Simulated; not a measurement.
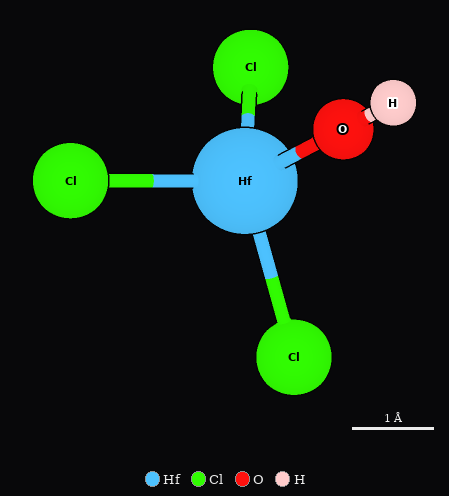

Fig. 1: The structure as given in the input (ball-and-stick view, seen at a tilt). Sticks mark near contacts. Bond lengths as drawn: Cl–Hf 2.35 Å, Hf–O 1.89 Å and H–O 0.96 Å.

# HfHCl3O: molecular dynamics (part 1 of 5)

- system: HfHCl3O
- method: RKS r2SCAN-D4/def2-SVP

It belongs to a series of runs on one base structure; here: dynamics from the start.

## What the program printed
```
Engine: dft, aarch64-unknown-linux-gnu
Functional definition: r2SCAN
  parameter k0 = 0.174
  parameter k1 = 0.065
  parameter a1 = 4.9479
  exchange = r2scan_x(k0 = k0, k1 = k1, a1 = a1)
  correlation = r2scan_c
1100 factors; their error is unknown
mean field evaluation 1: about -40924.9340 eV, gradient 5.7e1 eV
mean field evaluation 2: about -40849.0119 eV, gradient 1.9e2 eV
mean field evaluation 4: about -40930.6548 eV, gradient 8.6e0 eV
mean field evaluation 8: about -40930.8569 eV, gradient 1.5e-1 eV
mean field evaluation 16: about -40930.7679 eV, gradient 2.1e-4 eV
mean field -40930.76790515 eV, -1504.1779766432 hartree, gradient 9.1e-6 eV, S^2 0.000000; 0 other end points of the search recorded, 0 dependent functions left out
the calculation of the forces begins
reference -40930.76793267 eV, -1504.1779776545 hartree; 36, 36 occupied and 69, 69 virtual orbitals, 1100 factors
md step     0: t =     0.00 fs  T =  1000.0 K  F+E_penalty+E_count = -40930.81297852 eV  E_kin = 0.517040 eV  conserved = -40930.29593852 eV  (30 SCF iters)
these checks for a lower state are left out or cut short: starts, cluster_reference, orbital_swaps, neighbouring_geometries, increment
1100 factors; their error is unknown
mean field -40930.75392718 eV, -1504.1774629623 hartree, gradient 7.3e-6 eV, S^2 0.000000; 0 other end points of the search recorded, 0 dependent functions left out
the calculation of the forces begins
reference -40930.75395464 eV, -1504.1774639714 hartree; 36, 36 occupied and 69, 69 virtual orbitals, 1100 factors
md step     1: t =     0.50 fs  T =   974.3 K  F+E_penalty+E_count = -40930.79893471 eV  E_kin = 0.503776 eV  conserved = -40930.29515851 eV  (33 SCF iters, 3 dispersion substeps)
[... from here on the SCF iterations and repeated set-up lines of each step are left out, up to the last step ...]
md step     2: t =     1.00 fs  T =   911.6 K  F+E_penalty+E_count = -40930.76539206 eV  E_kin = 0.471323 eV  conserved = -40930.29406886 eV  (33 SCF iters, 3 dispersion substeps)
md step     3: t =     1.50 fs  T =   842.0 K  F+E_penalty+E_count = -40930.72851357 eV  E_kin = 0.435361 eV  conserved = -40930.29315229 eV  (33 SCF iters, 3 dispersion substeps)
md step     4: t =     2.00 fs  T =   792.7 K  F+E_penalty+E_count = -40930.70248825 eV  E_kin = 0.409857 eV  conserved = -40930.29263087 eV  (33 SCF iters, 3 dispersion substeps)
md step     5: t =     2.50 fs  T =   779.4 K  F+E_penalty+E_count = -40930.69557180 eV  E_kin = 0.402999 eV  conserved = -40930.29257273 eV  (32 SCF iters, 3 dispersion substeps)
md step     6: t =     3.00 fs  T =   804.0 K  F+E_penalty+E_count = -40930.70869153 eV  E_kin = 0.415711 eV  conserved = -40930.29298038 eV  (32 SCF iters, 3 dispersion substeps)
md step     7: t =     3.50 fs  T =   854.0 K  F+E_penalty+E_count = -40930.73536452 eV  E_kin = 0.441562 eV  conserved = -40930.29380284 eV  (33 SCF iters, 3 dispersion substeps)
md step     8: t =     4.00 fs  T =   905.0 K  F+E_penalty+E_count = -40930.76276021 eV  E_kin = 0.467896 eV  conserved = -40930.29486426 eV  (32 SCF iters, 3 dispersion substeps)
md step     9: t =     4.50 fs  T =   926.7 K  F+E_penalty+E_count = -40930.77491230 eV  E_kin = 0.479158 eV  conserved = -40930.29575464 eV  (32 SCF iters, 3 dispersion substeps)
md step    10: t =     5.00 fs  T =   896.7 K  F+E_penalty+E_count = -40930.75944948 eV  E_kin = 0.463608 eV  conserved = -40930.29584130 eV  (32 SCF iters, 3 dispersion substeps)
md step    11: t =     5.50 fs  T =   816.9 K  F+E_penalty+E_count = -40930.71704800 eV  E_kin = 0.422364 eV  conserved = -40930.29468439 eV  (32 SCF iters, 3 dispersion substeps)
md step    12: t =     6.00 fs  T =   723.6 K  F+E_penalty+E_count = -40930.66692751 eV  E_kin = 0.374121 eV  conserved = -40930.29280647 eV  (32 SCF iters, 3 dispersion substeps)
md step    13: t =     6.50 fs  T =   669.4 K  F+E_penalty+E_count = -40930.63786459 eV  E_kin = 0.346109 eV  conserved = -40930.29175589 eV  (31 SCF iters, 3 dispersion substeps)
md step    14: t =     7.00 fs  T =   682.6 K  F+E_penalty+E_count = -40930.64549804 eV  E_kin = 0.352937 eV  conserved = -40930.29256100 eV  (32 SCF iters, 3 dispersion substeps)
md step    15: t =     7.50 fs  T =   741.7 K  F+E_penalty+E_count = -40930.67787867 eV  E_kin = 0.383467 eV  conserved = -40930.29441154 eV  (33 SCF iters, 3 dispersion substeps)
md step    16: t =     8.00 fs  T =   795.1 K  F+E_penalty+E_count = -40930.70681956 eV  E_kin = 0.411107 eV  conserved = -40930.29571260 eV  (33 SCF iters, 3 dispersion substeps)
md step    17: t =     8.50 fs  T =   803.2 K  F+E_penalty+E_count = -40930.71106380 eV  E_kin = 0.415291 eV  conserved = -40930.29577302 eV  (33 SCF iters, 3 dispersion substeps)
md step    18: t =     9.00 fs  T =   759.5 K  F+E_penalty+E_count = -40930.68764727 eV  E_kin = 0.392700 eV  conserved = -40930.29494679 eV  (50 SCF iters, 3 dispersion substeps)
md step    19: t =     9.50 fs  T =   684.5 K  F+E_penalty+E_count = -40930.64780341 eV  E_kin = 0.353929 eV  conserved = -40930.29387481 eV  (33 SCF iters, 3 dispersion substeps)
md step    20: t =    10.00 fs  T =   608.3 K  F+E_penalty+E_count = -40930.60752980 eV  E_kin = 0.314528 eV  conserved = -40930.29300214 eV  (33 SCF iters, 3 dispersion substeps)
md step    21: t =    10.50 fs  T =   556.7 K  F+E_penalty+E_count = -40930.58038419 eV  E_kin = 0.287858 eV  conserved = -40930.29252651 eV  (33 SCF iters, 3 dispersion substeps)
md step    22: t =    11.00 fs  T =   544.3 K  F+E_penalty+E_count = -40930.57391279 eV  E_kin = 0.281405 eV  conserved = -40930.29250758 eV  (32 SCF iters, 3 dispersion substeps)
md step    23: t =    11.50 fs  T =   571.5 K  F+E_penalty+E_count = -40930.58841882 eV  E_kin = 0.295472 eV  conserved = -40930.29294644 eV  (33 SCF iters, 3 dispersion substeps)
md step    24: t =    12.00 fs  T =   625.0 K  F+E_penalty+E_count = -40930.61693407 eV  E_kin = 0.323145 eV  conserved = -40930.29378876 eV  (33 SCF iters, 3 dispersion substeps)
md step    25: t =    12.50 fs  T =   679.8 K  F+E_penalty+E_count = -40930.64634653 eV  E_kin = 0.351496 eV  conserved = -40930.29485068 eV  (33 SCF iters, 3 dispersion substeps)
md step    26: t =    13.00 fs  T =   706.0 K  F+E_penalty+E_count = -40930.66074951 eV  E_kin = 0.365041 eV  conserved = -40930.29570834 eV  (33 SCF iters, 3 dispersion substeps)
md step    27: t =    13.50 fs  T =   682.0 K  F+E_penalty+E_count = -40930.64834986 eV  E_kin = 0.352622 eV  conserved = -40930.29572807 eV  (33 SCF iters, 3 dispersion substeps)
md step    28: t =    14.00 fs  T =   611.9 K  F+E_penalty+E_count = -40930.61086796 eV  E_kin = 0.316358 eV  conserved = -40930.29451040 eV  (33 SCF iters, 3 dispersion substeps)
md step    29: t =    14.50 fs  T =   533.3 K  F+E_penalty+E_count = -40930.56838170 eV  E_kin = 0.275731 eV  conserved = -40930.29265104 eV  (33 SCF iters, 3 dispersion substeps)
md step    30: t =    15.00 fs  T =   498.2 K  F+E_penalty+E_count = -40930.54931084 eV  E_kin = 0.257596 eV  conserved = -40930.29171449 eV  (33 SCF iters, 3 dispersion substeps)
md step    31: t =    15.50 fs  T =   531.8 K  F+E_penalty+E_count = -40930.56757932 eV  E_kin = 0.274949 eV  conserved = -40930.29262984 eV  (33 SCF iters, 3 dispersion substeps)
md step    32: t =    16.00 fs  T =   609.4 K  F+E_penalty+E_count = -40930.60957565 eV  E_kin = 0.315083 eV  conserved = -40930.29449287 eV  (33 SCF iters, 3 dispersion substeps)
md step    33: t =    16.50 fs  T =   679.1 K  F+E_penalty+E_count = -40930.64684064 eV  E_kin = 0.351107 eV  conserved = -40930.29573328 eV  (33 SCF iters, 3 dispersion substeps)
md step    34: t =    17.00 fs  T =   702.5 K  F+E_penalty+E_count = -40930.65896808 eV  E_kin = 0.363233 eV  conserved = -40930.29573520 eV  (33 SCF iters, 3 dispersion substeps)
md step    35: t =    17.50 fs  T =   675.0 K  F+E_penalty+E_count = -40930.64390454 eV  E_kin = 0.349016 eV  conserved = -40930.29488825 eV  (33 SCF iters, 3 dispersion substeps)
md step    36: t =    18.00 fs  T =   617.8 K  F+E_penalty+E_count = -40930.61326716 eV  E_kin = 0.319440 eV  conserved = -40930.29382743 eV  (33 SCF iters, 3 dispersion substeps)
md step    37: t =    18.50 fs  T =   560.8 K  F+E_penalty+E_count = -40930.58293588 eV  E_kin = 0.289955 eV  conserved = -40930.29298097 eV  (33 SCF iters, 3 dispersion substeps)
md step    38: t =    19.00 fs  T =   529.0 K  F+E_penalty+E_count = -40930.56607621 eV  E_kin = 0.273538 eV  conserved = -40930.29253790 eV  (33 SCF iters, 3 dispersion substeps)
md step    39: t =    19.50 fs  T =   536.1 K  F+E_penalty+E_count = -40930.56972225 eV  E_kin = 0.277168 eV  conserved = -40930.29255453 eV  (32 SCF iters, 3 dispersion substeps)
md step    40: t =    20.00 fs  T =   581.3 K  F+E_penalty+E_count = -40930.59360907 eV  E_kin = 0.300578 eV  conserved = -40930.29303134 eV  (33 SCF iters, 3 dispersion substeps)
md step    41: t =    20.50 fs  T =   650.4 K  F+E_penalty+E_count = -40930.63017503 eV  E_kin = 0.336265 eV  conserved = -40930.29390988 eV  (32 SCF iters, 3 dispersion substeps)
md step    42: t =    21.00 fs  T =   717.1 K  F+E_penalty+E_count = -40930.66577999 eV  E_kin = 0.370789 eV  conserved = -40930.29499124 eV  (33 SCF iters, 3 dispersion substeps)
md step    43: t =    21.50 fs  T =   751.3 K  F+E_penalty+E_count = -40930.68429217 eV  E_kin = 0.388465 eV  conserved = -40930.29582739 eV  (33 SCF iters, 3 dispersion substeps)
md step    44: t =    22.00 fs  T =   732.2 K  F+E_penalty+E_count = -40930.67434945 eV  E_kin = 0.378579 eV  conserved = -40930.29577014 eV  (33 SCF iters, 3 dispersion substeps)
md step    45: t =    22.50 fs  T =   666.2 K  F+E_penalty+E_count = -40930.63890121 eV  E_kin = 0.344441 eV  conserved = -40930.29445986 eV  (33 SCF iters, 3 dispersion substeps)
md step    46: t =    23.00 fs  T =   593.3 K  F+E_penalty+E_count = -40930.59937378 eV  E_kin = 0.306780 eV  conserved = -40930.29259401 eV  (33 SCF iters, 3 dispersion substeps)
md step    47: t =    23.50 fs  T =   565.6 K  F+E_penalty+E_count = -40930.58419801 eV  E_kin = 0.292414 eV  conserved = -40930.29178433 eV  (31 SCF iters, 3 dispersion substeps)
md step    48: t =    24.00 fs  T =   604.5 K  F+E_penalty+E_count = -40930.60539581 eV  E_kin = 0.312549 eV  conserved = -40930.29284632 eV  (32 SCF iters, 3 dispersion substeps)
md step    49: t =    24.50 fs  T =   681.6 K  F+E_penalty+E_count = -40930.64716424 eV  E_kin = 0.352430 eV  conserved = -40930.29473471 eV  (50 SCF iters, 3 dispersion substeps)
md step    50: t =    25.00 fs  T =   744.0 K  F+E_penalty+E_count = -40930.68056378 eV  E_kin = 0.384678 eV  conserved = -40930.29588607 eV  (32 SCF iters, 3 dispersion substeps)
md step    51: t =    25.50 fs  T =   755.6 K  F+E_penalty+E_count = -40930.68643629 eV  E_kin = 0.390655 eV  conserved = -40930.29578106 eV  (32 SCF iters, 3 dispersion substeps)
md step    52: t =    26.00 fs  T =   714.6 K  F+E_penalty+E_count = -40930.66437109 eV  E_kin = 0.369502 eV  conserved = -40930.29486911 eV  (32 SCF iters, 3 dispersion substeps)
md step    53: t =    26.50 fs  T =   644.6 K  F+E_penalty+E_count = -40930.62706989 eV  E_kin = 0.333280 eV  conserved = -40930.29378976 eV  (32 SCF iters, 3 dispersion substeps)
md step    54: t =    27.00 fs  T =   576.0 K  F+E_penalty+E_count = -40930.59078264 eV  E_kin = 0.297827 eV  conserved = -40930.29295582 eV  (32 SCF iters, 3 dispersion substeps)
md step    55: t =    27.50 fs  T =   533.8 K  F+E_penalty+E_count = -40930.56852413 eV  E_kin = 0.275980 eV  conserved = -40930.29254376 eV  (33 SCF iters, 3 dispersion substeps)
md step    56: t =    28.00 fs  T =   530.4 K  F+E_penalty+E_count = -40930.56684572 eV  E_kin = 0.274241 eV  conserved = -40930.29260498 eV  (32 SCF iters, 3 dispersion substeps)
md step    57: t =    28.50 fs  T =   564.0 K  F+E_penalty+E_count = -40930.58477078 eV  E_kin = 0.291635 eV  conserved = -40930.29313569 eV  (33 SCF iters, 3 dispersion substeps)
md step    58: t =    29.00 fs  T =   618.6 K  F+E_penalty+E_count = -40930.61390374 eV  E_kin = 0.319841 eV  conserved = -40930.29406303 eV  (33 SCF iters, 3 dispersion substeps)
md step    59: t =    29.50 fs  T =   666.8 K  F+E_penalty+E_count = -40930.63991527 eV  E_kin = 0.344762 eV  conserved = -40930.29515288 eV  (33 SCF iters, 3 dispersion substeps)
md step    60: t =    30.00 fs  T =   678.5 K  F+E_penalty+E_count = -40930.64669551 eV  E_kin = 0.350791 eV  conserved = -40930.29590428 eV  (33 SCF iters, 3 dispersion substeps)
md step    61: t =    30.50 fs  T =   635.8 K  F+E_penalty+E_count = -40930.62436148 eV  E_kin = 0.328711 eV  conserved = -40930.29565079 eV  (33 SCF iters, 3 dispersion substeps)
md step    62: t =    31.00 fs  T =   550.8 K  F+E_penalty+E_count = -40930.57891289 eV  E_kin = 0.284774 eV  conserved = -40930.29413842 eV  (32 SCF iters, 3 dispersion substeps)
md step    63: t =    31.50 fs  T =   468.8 K  F+E_penalty+E_count = -40930.53467337 eV  E_kin = 0.242393 eV  conserved = -40930.29228027 eV  (33 SCF iters, 3 dispersion substeps)
md step    64: t =    32.00 fs  T =   441.1 K  F+E_penalty+E_count = -40930.51978509 eV  E_kin = 0.228043 eV  conserved = -40930.29174227 eV  (32 SCF iters, 3 dispersion substeps)
md step    65: t =    32.50 fs  T =   481.9 K  F+E_penalty+E_count = -40930.54223098 eV  E_kin = 0.249166 eV  conserved = -40930.29306490 eV  (33 SCF iters, 3 dispersion substeps)
md step    66: t =    33.00 fs  T =   555.7 K  F+E_penalty+E_count = -40930.58228393 eV  E_kin = 0.287337 eV  conserved = -40930.29494714 eV  (32 SCF iters, 3 dispersion substeps)
md step    67: t =    33.50 fs  T =   609.1 K  F+E_penalty+E_count = -40930.61084673 eV  E_kin = 0.314952 eV  conserved = -40930.29589510 eV  (33 SCF iters, 3 dispersion substeps)
md step    68: t =    34.00 fs  T =   611.3 K  F+E_penalty+E_count = -40930.61163444 eV  E_kin = 0.316042 eV  conserved = -40930.29559287 eV  (33 SCF iters, 3 dispersion substeps)
md step    69: t =    34.50 fs  T =   566.0 K  F+E_penalty+E_count = -40930.58725751 eV  E_kin = 0.292666 eV  conserved = -40930.29459147 eV  (33 SCF iters, 3 dispersion substeps)
md step    70: t =    35.00 fs  T =   499.8 K  F+E_penalty+E_count = -40930.55192860 eV  E_kin = 0.258407 eV  conserved = -40930.29352161 eV  (33 SCF iters, 3 dispersion substeps)
md step    71: t =    35.50 fs  T =   443.1 K  F+E_penalty+E_count = -40930.52186777 eV  E_kin = 0.229113 eV  conserved = -40930.29275498 eV  (33 SCF iters, 3 dispersion substeps)
md step    72: t =    36.00 fs  T =   419.0 K  F+E_penalty+E_count = -40930.50908045 eV  E_kin = 0.216642 eV  conserved = -40930.29243825 eV  (32 SCF iters, 3 dispersion substeps)
md step    73: t =    36.50 fs  T =   437.1 K  F+E_penalty+E_count = -40930.51860828 eV  E_kin = 0.226001 eV  conserved = -40930.29260684 eV  (33 SCF iters, 3 dispersion substeps)
md step    74: t =    37.00 fs  T =   492.3 K  F+E_penalty+E_count = -40930.54776400 eV  E_kin = 0.254522 eV  conserved = -40930.29324240 eV  (33 SCF iters, 3 dispersion substeps)
md step    75: t =    37.50 fs  T =   565.3 K  F+E_penalty+E_count = -40930.58652100 eV  E_kin = 0.292276 eV  conserved = -40930.29424516 eV  (33 SCF iters, 3 dispersion substeps)
md step    76: t =    38.00 fs  T =   626.9 K  F+E_penalty+E_count = -40930.61946832 eV  E_kin = 0.324138 eV  conserved = -40930.29532997 eV  (33 SCF iters, 3 dispersion substeps)
md step    77: t =    38.50 fs  T =   647.5 K  F+E_penalty+E_count = -40930.63072977 eV  E_kin = 0.334785 eV  conserved = -40930.29594512 eV  (32 SCF iters, 3 dispersion substeps)
md step    78: t =    39.00 fs  T =   613.5 K  F+E_penalty+E_count = -40930.61263668 eV  E_kin = 0.317188 eV  conserved = -40930.29544882 eV  (32 SCF iters, 3 dispersion substeps)
md step    79: t =    39.50 fs  T =   543.5 K  F+E_penalty+E_count = -40930.57477900 eV  E_kin = 0.281001 eV  conserved = -40930.29377817 eV  (32 SCF iters, 3 dispersion substeps)
md step    80: t =    40.00 fs  T =   486.3 K  F+E_penalty+E_count = -40930.54353772 eV  E_kin = 0.251456 eV  conserved = -40930.29208221 eV  (51 SCF iters, 3 dispersion substeps)
md step    81: t =    40.50 fs  T =   488.3 K  F+E_penalty+E_count = -40930.54441040 eV  E_kin = 0.252463 eV  conserved = -40930.29194761 eV  (32 SCF iters, 3 dispersion substeps)
md step    82: t =    41.00 fs  T =   552.9 K  F+E_penalty+E_count = -40930.57937891 eV  E_kin = 0.285862 eV  conserved = -40930.29351673 eV  (33 SCF iters, 3 dispersion substeps)
md step    83: t =    41.50 fs  T =   637.5 K  F+E_penalty+E_count = -40930.62492158 eV  E_kin = 0.329622 eV  conserved = -40930.29529931 eV  (33 SCF iters, 3 dispersion substeps)
md step    84: t =    42.00 fs  T =   690.8 K  F+E_penalty+E_count = -40930.65314725 eV  E_kin = 0.357151 eV  conserved = -40930.29599634 eV  (32 SCF iters, 3 dispersion substeps)
md step    85: t =    42.50 fs  T =   688.4 K  F+E_penalty+E_count = -40930.65144928 eV  E_kin = 0.355928 eV  conserved = -40930.29552135 eV  (33 SCF iters, 3 dispersion substeps)
md step    86: t =    43.00 fs  T =   639.6 K  F+E_penalty+E_count = -40930.62520068 eV  E_kin = 0.330716 eV  conserved = -40930.29448429 eV  (33 SCF iters, 3 dispersion substeps)
md step    87: t =    43.50 fs  T =   572.3 K  F+E_penalty+E_count = -40930.58936085 eV  E_kin = 0.295894 eV  conserved = -40930.29346654 eV  (33 SCF iters, 3 dispersion substeps)
md step    88: t =    44.00 fs  T =   515.8 K  F+E_penalty+E_count = -40930.55946697 eV  E_kin = 0.266684 eV  conserved = -40930.29278255 eV  (33 SCF iters, 3 dispersion substeps)
md step    89: t =    44.50 fs  T =   490.7 K  F+E_penalty+E_count = -40930.54627142 eV  E_kin = 0.253726 eV  conserved = -40930.29254589 eV  (32 SCF iters, 3 dispersion substeps)
md step    90: t =    45.00 fs  T =   504.3 K  F+E_penalty+E_count = -40930.55354482 eV  E_kin = 0.260767 eV  conserved = -40930.29277805 eV  (32 SCF iters, 3 dispersion substeps)
md step    91: t =    45.50 fs  T =   549.5 K  F+E_penalty+E_count = -40930.57757883 eV  E_kin = 0.284126 eV  conserved = -40930.29345267 eV  (33 SCF iters, 3 dispersion substeps)
md step    92: t =    46.00 fs  T =   605.9 K  F+E_penalty+E_count = -40930.60774955 eV  E_kin = 0.313295 eV  conserved = -40930.29445504 eV  (33 SCF iters, 3 dispersion substeps)
md step    93: t =    46.50 fs  T =   644.5 K  F+E_penalty+E_count = -40930.62871901 eV  E_kin = 0.333241 eV  conserved = -40930.29547756 eV  (32 SCF iters, 3 dispersion substeps)
md step    94: t =    47.00 fs  T =   637.7 K  F+E_penalty+E_count = -40930.62567672 eV  E_kin = 0.329721 eV  conserved = -40930.29595575 eV  (32 SCF iters, 3 dispersion substeps)
md step    95: t =    47.50 fs  T =   576.0 K  F+E_penalty+E_count = -40930.59309759 eV  E_kin = 0.297803 eV  conserved = -40930.29529460 eV  (32 SCF iters, 3 dispersion substeps)
md step    96: t =    48.00 fs  T =   482.4 K  F+E_penalty+E_count = -40930.54297150 eV  E_kin = 0.249412 eV  conserved = -40930.29355905 eV  (32 SCF iters, 3 dispersion substeps)
md step    97: t =    48.50 fs  T =   407.1 K  F+E_penalty+E_count = -40930.50246845 eV  E_kin = 0.210478 eV  conserved = -40930.29199082 eV  (33 SCF iters, 3 dispersion substeps)
md step    98: t =    49.00 fs  T =   392.7 K  F+E_penalty+E_count = -40930.49510825 eV  E_kin = 0.203050 eV  conserved = -40930.29205861 eV  (32 SCF iters, 3 dispersion substeps)
md step    99: t =    49.50 fs  T =   437.5 K  F+E_penalty+E_count = -40930.51989299 eV  E_kin = 0.226208 eV  conserved = -40930.29368549 eV  (33 SCF iters, 3 dispersion substeps)
```

The r2SCAN-D4/def2-SVP dynamics run behind this (6 atoms in its input) needed 15 min of wall time on 2 threads of Arm Neoverse V1, with a peak memory of 0.24 GiB. Command: `dft run input.yaml --threads 2 --pin off --max-ram 3072MiB --backend cpu --events-out ev --progress --plain --runs-dir out`. The host was shared with other jobs. The program was a development build.
